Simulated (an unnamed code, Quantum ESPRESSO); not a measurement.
# S on fcc sites of Pd(111): the work function of the upper face at a withheld member of a series

**Set-up.** Quantum ESPRESSO 7.5, PBE, GBRV ultrasoft. Slabs of 3 layers, covered on the upper face; adsorbates and the top layer relax in a periodic cell, the rest is held (the clean slab relaxes both outer layers); a run under open boundaries (ESM, bc1) gives both vacuum levels. Cells of one to 9 surface sites carry the coverages, on meshes of like density; cold smearing of 0.02 Ry. The slabs take the lattice constants of the bulk relaxed by the same program. The series steps the coverage.

```tsv
coverage	work function of the upper face (eV)
0 ML	5.234
0.1111 ML	5.265
0.25 ML	5.308
0.3333 ML	5.298
0.5 ML	5.074
0.6667 ML	4.943
0.75 ML	4.962
1 ML	4.896
```

**Question.** What is the work function of the upper face at 0.1667 ML?

**Fit.** The rows at 0.1111 ML and 0.25 ML give a slope of (5.308 − (5.265))/(0.25 − (0.1111)) = 0.3096, so a straight line gives 5.282 eV. A parabola through these and the row at 0 ML gives 5.282 eV.

**Check.** 5.293 eV. The line misses by −0.011 and the parabola by −0.011 eV. Neither catches the point well; the series is not smooth on this step.

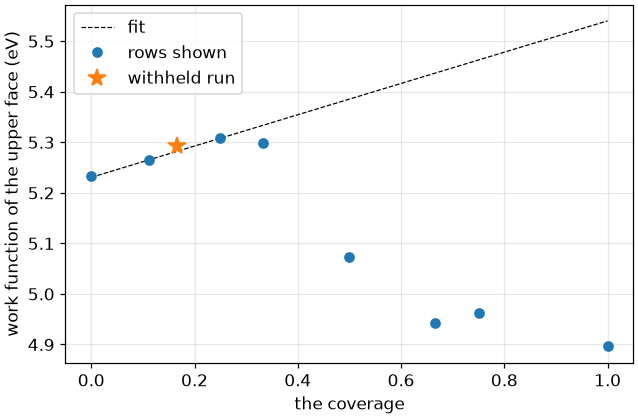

The rows shown, the fit and the withheld run.

**Limits.** Thin slabs, one site and one ordered pattern a coverage; no reconstruction or subsurface sites; meshes differ a little between cells.

Measured cost of this study's runs, whether or not they are used above (Quantum ESPRESSO's pw.x, PBE, 3 to 28 atoms, k-mesh 3×3×1 to 9×9×1, cutoff 40 Ry), all on 16 MPI ranks of Arm Neoverse V1, shared host:

| run | runs | wall time |
| --- | --- | --- |
| relaxation of atoms | 9 | 4 s to 27 min each |
| SCF | 9 | 8.7 s to 7.8 min each |

[Logs are printed without paths, hosts, clocks, repeated set-up lines and the standing remarks that a program may print on its own settings, such as how far it seeks lower states.]
